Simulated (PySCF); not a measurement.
# ErH6NO3 (Er(OH)3(NH3)): the cost of one run

Method: BP86, Er lcecp-1-SVP with ECP57, O def2-SVP, H def2-SVP, N def2-SVP; scalar-relativistic core potentials, no spin–orbit coupling; program: PySCF 2.14.0.

5 further runs of the same task are left out: 2 for a known fault of the program, 3 that didn't finish.

## 1. Where the work starts

11 atoms, charge 0, spin multiplicity 1.

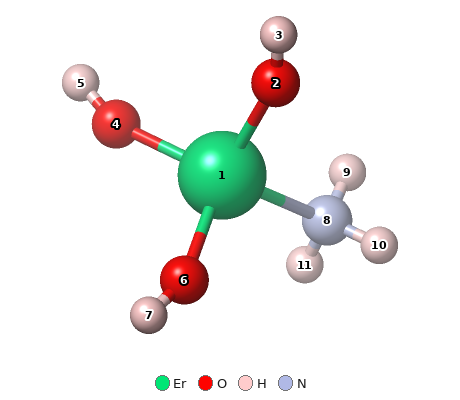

As it starts; erbium green, oxygen red, hydrogen pink, nitrogen light blue; atoms are numbered from 1 in the order of the file.

As a file:

```
atom     x (Å)     y (Å)     z (Å)
 Er1   0.00000   0.00000   0.00000
  O2   1.23080   1.23080   1.23080
  H3   1.75040   1.50290   1.99790
  O4  -1.23080  -1.23080   1.23080
  H5  -1.75040  -1.50290   1.99790
  O6   1.23080  -1.23080  -1.23080
  H7   1.75040  -1.99790  -1.50290
  N8  -1.43330   1.43330  -1.43330
  H9  -2.04640   2.04640  -0.89620
 H10  -0.89620   2.04640  -2.04640
 H11  -2.04640   0.89620  -2.04640
```

Formal oxidation states: Er +3. Each metal's 11 4f electrons lie in its core potential, so multiplicities, spins and levels count the valence alone.

## 2. SCF at the start, singlet

Contents of run.py (the lines that set the calculation):

```python
mol = gto.M(atom='''
Er     0.00000     0.00000     0.00000
O      1.23080     1.23080     1.23080
H      1.75040     1.50290     1.99790
O     -1.23080    -1.23080     1.23080
H     -1.75040    -1.50290     1.99790
O      1.23080    -1.23080    -1.23080
H      1.75040    -1.99790    -1.50290
N     -1.43330     1.43330    -1.43330
H     -2.04640     2.04640    -0.89620
H     -0.89620     2.04640    -2.04640
H     -2.04640     0.89620    -2.04640''',
    basis={'Er': 'lcecp-1-SVP', 'O': 'def2-SVP', 'H': 'def2-SVP', 'N': 'def2-SVP'},
    ecp={'Er': 'lcecp-1-SVP'},
    charge=0, spin=0)
mf = dft.RKS(mol, xc='B88,P86')
mf.grids.atom_grid = (50, 194)  # f atoms: unpruned, at least (60, 302)
mf = mf.density_fit()  # fitting sets: Er AutoAux, O def2-universal-JKFIT, H def2-universal-JKFIT, N def2-universal-JKFIT
mf.conv_tol = 1e-08; mf.max_cycle = 55
mf.kernel(dm0)  # dm0: free metal ions and neutral atoms
```

Command:

```console
OMP_NUM_THREADS=2 python run.py
```

**Question.** How long does this run take on 2 threads of Arm Neoverse V1, shared host, and how much memory does it need?

About 6.5 s, with a peak of 0.73 GiB.
